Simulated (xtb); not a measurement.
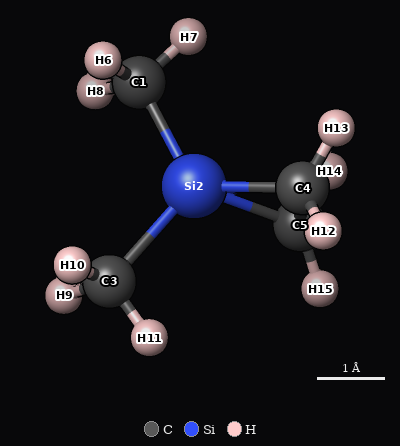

Fig. 1: The structure as given in the input (ball-and-stick view, seen at a tilt; atoms are numbered from 1 in the order of the input).

C$_{4}$H$_{10}$Si: geometry relaxation (part 1 of 3)

System: C$_{4}$H$_{10}$Si, SMILES C[Si]1(C)CC1.
Method: GFN1-xTB (xtb 6.7.1).

Input (mol.coord)
```
$coord
     -2.042075844793      2.871060901144      1.176335615318  c
     -0.077119723146      0.183152255999      0.222193997733  si
      0.487738312766     -2.288326056093      2.993118311534  c
      2.277365644570      0.458145201654     -2.197751482940  c
      0.017253199518     -1.156323415659     -2.979550077959  c
     -1.001535948790      3.848124896620      2.684166987418  h
     -2.314309790307      4.037380968002     -0.416797994047  h
     -3.982522218604      2.253857451580      1.785980160384  h
     -1.563899546218     -3.086886521837      3.608488726757  h
      1.324187787309     -1.525594797672      4.452081366051  h
      1.420941764890     -3.797858181705      2.114036615619  h
      3.911581899885     -0.460375078481     -2.222128949947  h
      2.492303093985      2.186035180967     -3.131578544685  h
     -1.390781735941      0.012075349936     -4.391704616369  h
      0.184437269763     -3.031045114855     -3.545712024897  h
$end
```

File input.inp
```
$opt
   hessian=old
$end
```

Run as:
```bash
xtb mol.coord -I input.inp --gfn 1 -o normal > xtb.out 2> xtb.err
```

What the program printed
```
* xtb version 6.7.1
   ID    Z sym.   atoms
    1    6 c      1, 3-5
    2   14 si     2
    3    1 h      6-15

           -------------------------------------------------
          |                Calculation Setup                |
           -------------------------------------------------

          program call               : xtb mol.coord -I input.inp --gfn 1 -o normal
          coordinate file            : mol.coord
          omp threads                :                     1

           -------------------------------------------------
          |                 G F N 1 - x T B                 |
           -------------------------------------------------

      * Hamiltonian:
        H0-scaling (s, p, d)           1.850000    2.250000    2.000000
        zeta-weighting                 0.000000
      * Dispersion:
        s8                             2.400000
        a1                             0.630000
        a2                             5.000000
        s9                             0.000000
      * Repulsion:
        kExp                           1.500000
        rExp                           1.000000
      * Coulomb:
        alpha                          2.000000
        third order                    atomic
        anisotropic                    false
      * Halogen bond correction:
        rad-scale                      1.300000
        damping                        0.440000

          ...................................................
          :                      SETUP                      :
          :.................................................:
          :  # basis functions                  46          :
          :  # atomic orbitals                  45          :
          :  # shells                           31          :
          :  # electrons                        30          :
          :  # halogen bonds                     0          :
          :  max. iterations                   250          :
          :  Hamiltonian                  GFN1-xTB          :
          :  restarted?                      false          :
          :  GBSA solvation                  false          :
          :  PC potential                    false          :
          :  electronic temp.          300.0000000     K    :
          :  accuracy                    1.0000000          :
          :  -> integral cutoff          0.2500000E+02      :
          :  -> integral neglect         0.1000000E-07      :
          :  -> SCF convergence          0.1000000E-05 Eh   :
          :  -> wf. convergence          0.2000000E-04 e    :
          :  Broyden damping             0.4000000          :
          :  net charge                          0          :
          :  unpaired electrons                  0          :
          ...................................................

 iter      E             dE          RMSdq      gap      omega  full diag
   1    -15.8592374 -0.158592E+02  0.825E+00    5.02       0.0  T
   2    -15.8665692 -0.733178E-02  0.501E+00    4.98       1.0  T
   3    -15.8667067 -0.137480E-03  0.379E-01    4.98       1.0  T
   4    -15.8672927 -0.585989E-03  0.859E-02    4.96       1.0  T
   5    -15.8674347 -0.141989E-03  0.157E-02    4.98       1.6  T
   6    -15.8674353 -0.661880E-06  0.661E-03    4.98       3.9  T
   7    -15.8674354 -0.468789E-07  0.891E-04    4.98      29.0  T
   8    -15.8674354 -0.284911E-08  0.129E-04    4.98     199.8  T
   9    -15.8674354 -0.963212E-10  0.194E-05    4.98    1330.6  T

   *** convergence criteria satisfied after 9 iterations ***

         #    Occupation            Energy/Eh            Energy/eV
      -------------------------------------------------------------
         1        2.0000           -0.6482885             -17.6408
       ...           ...                  ...                  ...
         9        2.0000           -0.5131575             -13.9637
        10        2.0000           -0.5001365             -13.6094
        11        2.0000           -0.4891128             -13.3094
        12        2.0000           -0.4664818             -12.6936
        13        2.0000           -0.4338669             -11.8061
        14        2.0000           -0.4246815             -11.5562
        15        2.0000           -0.3756421             -10.2217 (HOMO)
        16                         -0.1926001              -5.2409 (LUMO)
        17                         -0.1669668              -4.5434
        18                         -0.1419464              -3.8626
        19                         -0.1235503              -3.3620
        20                         -0.0934851              -2.5439
       ...                                ...                  ...
        45                          1.1926391              32.4534
      -------------------------------------------------------------
                  HL-Gap            0.1830419 Eh            4.9808 eV
             Fermi-level           -0.2841211 Eh           -7.7313 eV

 SCC (total)                   0 d,  0 h,  0 min,  0.033 sec
 SCC setup                      ...        0 min,  0.000 sec (  0.626%)
 Dispersion                     ...        0 min,  0.000 sec (  0.381%)
 classical contributions        ...        0 min,  0.000 sec (  0.138%)
 integral evaluation            ...        0 min,  0.008 sec ( 24.490%)
 iterations                     ...        0 min,  0.008 sec ( 22.895%)
 molecular gradient             ...        0 min,  0.016 sec ( 50.155%)
 printout                       ...        0 min,  0.000 sec (  1.233%)

         :::::::::::::::::::::::::::::::::::::::::::::::::::::
         ::                     SUMMARY                     ::
         :::::::::::::::::::::::::::::::::::::::::::::::::::::
         :: total energy             -15.588714236963 Eh    ::
         :: gradient norm              0.247356268288 Eh/a0 ::
         :: HOMO-LUMO gap              4.980824629906 eV    ::
         ::.................................................::
         :: SCC energy               -15.867435378838 Eh    ::
         :: -> electrostatic           0.002878294477 Eh    ::
         :: repulsion energy           0.283988430838 Eh    ::
         :: dispersion energy         -0.005267288964 Eh    ::
         :: halogen bond corr.         0.000000000000 Eh    ::
         :: add. restraining           0.000000000000 Eh    ::
         :: total charge              -0.000000000000 e     ::
         :::::::::::::::::::::::::::::::::::::::::::::::::::::

      -----------------------------------------------------------
     |                   =====================                   |
     |                        A N C O P T                        |
     |                   =====================                   |
     |               Approximate Normal Coordinate               |
     |                Rational Function Optimizer                |
      -----------------------------------------------------------
      -----------------------------------------------------------
     |                   =====================                   |
     |                        A N C O P T                        |
     |                   =====================                   |
     |               Approximate Normal Coordinate               |
     |                Rational Function Optimizer                |
      -----------------------------------------------------------

          ...................................................
          :                      SETUP                      :
          :.................................................:
          :   optimization level            normal          :
          :   max. optcycles                   200          :
          :   ANC micro-cycles                  20          :
          :   degrees of freedom                39          :
          :.................................................:
          :   RF solver                   davidson          :
          :   write xtbopt.log                true          :
          :   linear?                        false          :
          :   energy convergence         0.5000000E-05 Eh   :
          :   grad. convergence          0.1000000E-02 Eh/α :
          :   maxmium RF displ.          1.0000000          :
          :   Hlow (freq-cutoff)         0.1000000E-01      :
          :   Hmax (freq-cutoff)         5.0000000          :
          :   S6 in model hess.         20.0000000          :
          ...................................................

generating ANC from exact Hessian ...
Using Lindh-Hessian (1995)
 Shifting diagonal of input Hessian by    6.3960764184181089E-003
 Lowest  eigenvalues of input Hessian
    0.000000    0.000000    0.000000    0.000000    0.000000    0.000000
    0.010000    0.010716    0.011523    0.011881    0.015451    0.016003
    0.023789    0.025990    0.038340    0.043237    0.046600    0.051816
 Highest eigenvalues
    1.085263    1.179665    1.232190    1.430948    1.442304    1.737442

........................................................................
.............................. CYCLE    1 ..............................
........................................................................

 iter      E             dE          RMSdq      gap      omega  full diag
   1    -15.8674354 -0.158674E+02  0.586E-06    4.98       0.0  T
   2    -15.8674354 -0.692779E-13  0.293E-06    4.98    8820.5  T
   3    -15.8674354 -0.230926E-13  0.700E-07    4.98   36868.4  T
     SCC iter.                  ...        0 min,  0.003 sec
     gradient                   ...        0 min,  0.016 sec
 * total energy  :   -15.5887142 Eh     change       -0.1316280E-11 Eh
   gradient norm :     0.2473563 Eh/α   predicted     0.0000000E+00 (-100.00%)
   displ. norm   :     0.3510268 α      lambda       -0.6744310E-01
   maximum displ.:     0.1502957 α      in ANC's #27, #33, #31, ...

........................................................................
.............................. CYCLE    2 ..............................
........................................................................

 iter      E             dE          RMSdq      gap      omega  full diag
   1    -15.8649704 -0.158650E+02  0.160E-01    5.26       0.0  T
   2    -15.8651271 -0.156708E-03  0.827E-02    5.22       1.0  T
   3    -15.8651337 -0.664510E-05  0.297E-02    5.22       1.0  T
   4    -15.8651342 -0.452311E-06  0.742E-03    5.22       3.5  T
   5    -15.8651345 -0.308755E-06  0.281E-03    5.22       9.2  T
   6    -15.8651345 -0.244088E-07  0.637E-04    5.22      40.5  T
   7    -15.8651345 -0.912127E-09  0.169E-04    5.22     152.9  T
   8    -15.8651345 -0.291109E-10  0.200E-05    5.22    1291.6  T
     SCC iter.                  ...        0 min,  0.006 sec
     gradient                   ...        0 min,  0.016 sec
 * total energy  :   -15.6336492 Eh     change       -0.4493493E-01 Eh
   gradient norm :     0.0858135 Eh/α   predicted    -0.3787670E-01 ( -15.71%)
   displ. norm   :     0.2935444 α      lambda       -0.1576163E-01
   maximum displ.:     0.1502988 α      in ANC's #9, #10, #27, ...

........................................................................
.............................. CYCLE    3 ..............................
........................................................................

 iter      E             dE          RMSdq      gap      omega  full diag
   1    -15.8643884 -0.158644E+02  0.103E-01    5.36       0.0  T
   2    -15.8644599 -0.715490E-04  0.499E-02    5.34       1.0  T
   3    -15.8644625 -0.261156E-05  0.203E-02    5.34       1.3  T
   4    -15.8644629 -0.314788E-06  0.525E-03    5.34       4.9  T
   5    -15.8644631 -0.232121E-06  0.188E-03    5.34      13.8  T
   6    -15.8644631 -0.543876E-08  0.449E-04    5.34      57.5  T
   7    -15.8644631 -0.329615E-09  0.996E-05    5.34     259.3  T
   8    -15.8644631 -0.133369E-10  0.129E-05    5.34    2009.2  T
     SCC iter.                  ...        0 min,  0.006 sec
     gradient                   ...        0 min,  0.017 sec
 * total energy  :   -15.6421460 Eh     change       -0.8496833E-02 Eh
   gradient norm :     0.0186507 Eh/α   predicted    -0.8559886E-02 (   0.74%)
   displ. norm   :     0.2155286 α      lambda       -0.1830067E-02
   maximum displ.:     0.1161935 α      in ANC's #8, #1, #5, ...

........................................................................
.............................. CYCLE    4 ..............................
........................................................................
```

The xtb run behind this (15 atoms in its input) took 0.41 s of wall time on one thread of Intel Xeon at 2.5 GHz (Skylake/Cascade Lake). The host was shared with other jobs.
